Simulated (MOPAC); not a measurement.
# Si$_{2}$H$_{5}$O$_{2}$: single-point calculation

- system: Si$_{2}$H$_{5}$O$_{2}$, multiplicity 2
- method: MNDO, ROHF (MOPAC 23.2.5)

The geometry was optimised with MNDO.

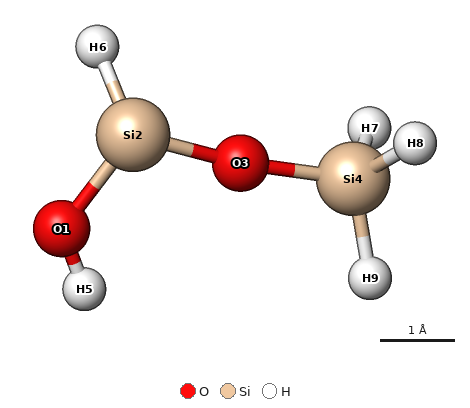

Figure 1. The structure as given in the input (ball-and-stick view, seen at a tilt; atoms are numbered from 1 in the order of the input). Bond lengths as drawn: H–O 0.93 Å, H–Si 1.39 Å and O–Si 1.61 to 1.65 Å.

**Input file (job.mop)**
```
MNDO 1SCF CHARGE=0 DOUBLET RHF AUX(PRECISION=9) THREADS=1
H5O2Si2 charge 0
O[SiH]O[SiH3]
O     -1.792776 +1     0.457545 +1     1.684810 +1
Si    -0.149941 +1     0.380183 +1     1.583976 +1
O      0.179522 +1    -0.036883 +1     0.062795 +1
Si     0.707621 +1    -0.467155 +1    -1.402510 +1
H     -2.374944 +1     0.144591 +1     1.028863 +1
H      0.459859 +1     1.570453 +1     1.976816 +1
H      1.117939 +1     0.663750 +1    -2.089670 +1
H      1.772340 +1    -1.343140 +1    -1.261598 +1
H     -0.323539 +1    -1.088566 +1    -2.088785 +1
```

Launched with:
```bash
mopac job.mop
```

**Output**
```
MOPAC v23.2.5
MNDO CALCULATION RESULTS

 *  MNDO       - The MNDO Hamiltonian to be used
 *  DOUBLET    - SPIN STATE DEFINED AS A DOUBLET
 *  RHF        - RESTRICTED HARTREE-FOCK CALCULATION
 *
 *
 *
 *                 CHARGE ON SYSTEM = 0
 *
 *
 *
 *  1SCF       - DO 1 SCF AND THEN STOP
 *  THREADS=1  - MULTI-THREADING NOT USED
 *  AUX        - OUTPUT AUXILIARY INFORMATION
MNDO 1SCF CHARGE=0 DOUBLET RHF AUX(PRECISION=9) THREADS=1
 H5O2Si2 charge 0
 O[SiH]O[SiH3]
   ATOM   CHEMICAL          X               Y               Z
  NUMBER   SYMBOL      (ANGSTROMS)     (ANGSTROMS)     (ANGSTROMS)

     1       O         -1.79277600  *   0.45754500  *   1.68481000  *
     2      Si         -0.14994100  *   0.38018300  *   1.58397600  *
     3       O          0.17952200  *  -0.03688300  *   0.06279500  *
     4      Si          0.70762100  *  -0.46715500  *  -1.40251000  *
     5       H         -2.37494400  *   0.14459100  *   1.02886300  *
     6       H          0.45985900  *   1.57045300  *   1.97681600  *
     7       H          1.11793900  *   0.66375000  *  -2.08967000  *
     8       H          1.77234000  *  -1.34314000  *  -1.26159800  *
     9       H         -0.32353900  *  -1.08856600  *  -2.08878500  *

          CARTESIAN COORDINATES

    NO.       ATOM           X           Y           Z

     1         O         -1.7928      0.4575      1.6848
     2        Si         -0.1499      0.3802      1.5840
     3         O          0.1795     -0.0369      0.0628
     4        Si          0.7076     -0.4672     -1.4025
     5         H         -2.3749      0.1446      1.0289
     6         H          0.4599      1.5705      1.9768
     7         H          1.1179      0.6638     -2.0897
     8         H          1.7723     -1.3431     -1.2616
     9         H         -0.3235     -1.0886     -2.0888

           Empirical Formula: H5 O2 Si2  =     9 atoms

      MOLECULAR POINT GROUP   :   C1

 DOUBLET STATE CALCULATION

      THERE ARE   12 DOUBLY FILLED LEVELS

      RHF CALCULATION, NO. OF DOUBLY OCCUPIED LEVELS = 12

                       NO. OF SINGLY OCCUPIED LEVELS =    1

 -------------------------------------------------------------------------------
 MNDO 1SCF CHARGE=0 DOUBLET RHF AUX(PRECISION=9) THREADS=1
 H5O2Si2 charge 0
 O[SiH]O[SiH3]

     1SCF WAS SPECIFIED, SO BFGS WAS NOT USED
     SCF FIELD WAS ACHIEVED

                              MNDO CALCULATION

          FINAL HEAT OF FORMATION =       -158.88346 KCAL/MOL =    -664.76838 KJ/MOL

          COSMO AREA              =        136.26 SQUARE ANGSTROMS
          COSMO VOLUME            =        129.39 CUBIC ANGSTROMS

          IONIZATION POTENTIAL    =          7.322210 EV          STATE:   1 DOUBLET A
          HOMO (SOMO) LUMO (EV)   =      -11.056 ( -3.273)  2.789
          NO. OF FILLED LEVELS    =         12
          AND NO. OF OPEN LEVELS  =          1
          MOLECULAR WEIGHT        =         93.2093         POINT GROUP:  C1

          MOLECULAR DIMENSIONS (Angstroms)

            Atom       Atom       Distance
            H     8    H     5     4.96584
            H     9    H     6     4.48804
           Si     2    H     7     2.24484

          SCF CALCULATIONS        =          1

          WALL-CLOCK TIME         =      0.016 SECONDS
          COMPUTATION TIME        =      0.013 SECONDS

   ATOM   CHEMICAL          X               Y               Z
  NUMBER   SYMBOL      (ANGSTROMS)     (ANGSTROMS)     (ANGSTROMS)

     1       O         -1.79277600  *   0.45754500  *   1.68481000  *
     2      Si         -0.14994100  *   0.38018300  *   1.58397600  *
     3       O          0.17952200  *  -0.03688300  *   0.06279500  *
     4      Si          0.70762100  *  -0.46715500  *  -1.40251000  *
     5       H         -2.37494400  *   0.14459100  *   1.02886300  *
     6       H          0.45985900  *   1.57045300  *   1.97681600  *
     7       H          1.11793900  *   0.66375000  *  -2.08967000  *
     8       H          1.77234000  *  -1.34314000  *  -1.26159800  *
     9       H         -0.32353900  *  -1.08856600  *  -2.08878500  *

                             CARTESIAN COORDINATES

   1    O       -1.792776000     0.457545000     1.684810000
   2   Si       -0.149941000     0.380183000     1.583976000
   3    O        0.179522000    -0.036883000     0.062795000
   4   Si        0.707621000    -0.467155000    -1.402510000
   5    H       -2.374944000     0.144591000     1.028863000
   6    H        0.459859000     1.570453000     1.976816000
   7    H        1.117939000     0.663750000    -2.089670000
   8    H        1.772340000    -1.343140000    -1.261598000
   9    H       -0.323539000    -1.088566000    -2.088785000

           Empirical Formula: H5 O2 Si2  =     9 atoms

      MOLECULAR POINT GROUP   :   C1

                  EIGENVALUES
 -40.53580 -38.01302 -20.03978 -18.55036 -16.60664 -14.32863 -13.66148 -13.08934
 -12.40439 -12.01139 -11.14691 -11.05600  -3.27321   2.78894   3.03184   3.03970
   3.29153   3.46519   4.24727   5.84368   7.32259

              NET ATOMIC CHARGES AND DIPOLE CONTRIBUTIONS

  ATOM NO.   TYPE          CHARGE      No. of ELECS.   s-Pop       p-Pop
    1          O          -0.630459        6.6305     1.79311     4.83735
    2         Si           1.177250        2.8227     1.19185     1.63090
    3          O          -0.952011        6.9520     1.75951     5.19250
    4         Si           1.695737        2.3043     0.97746     1.32680
    5          H           0.196811        0.8032     0.80319
    6          H          -0.275776        1.2758     1.27578
    7          H          -0.403890        1.4039     1.40389
    8          H          -0.403625        1.4036     1.40362
    9          H          -0.404037        1.4040     1.40404
 DIPOLE           X         Y         Z       TOTAL
 POINT-CHG.     1.693    -1.387     1.052     2.428
 HYBRID        -1.012     0.785    -1.656     2.093
 SUM            0.681    -0.602    -0.604     1.091

          ATOMIC ORBITAL ELECTRON POPULATIONS

     Atom    s        px        py        pz
    1  O   1.79311   1.38468   1.85115   1.60153
    2 Si   1.19185   0.50942   0.57902   0.54247
    3  O   1.75951   1.88122   1.86290   1.44838
    4 Si   0.97746   0.45198   0.45735   0.41748
    5  H   0.80319
    6  H   1.27578
    7  H   1.40389
    8  H   1.40362
    9  H   1.40404

 *                    *
 * JOB ENDED NORMALLY *
 *                    *

 TOTAL JOB TIME:             0.02 SECONDS

 == MOPAC DONE ==
```

**Key numbers**

```tsv
quantity	value
outcome	converged
heat of formation	−158.88 kcal/mol
basis functions	21
dipole moment	1.09 D
hardware	1 thread of Arm Neoverse N1, 90 GiB of memory available, shared host
peak memory	0.071 GiB
```

**Remarks**

MOPAC's energies along a path are heats of formation.
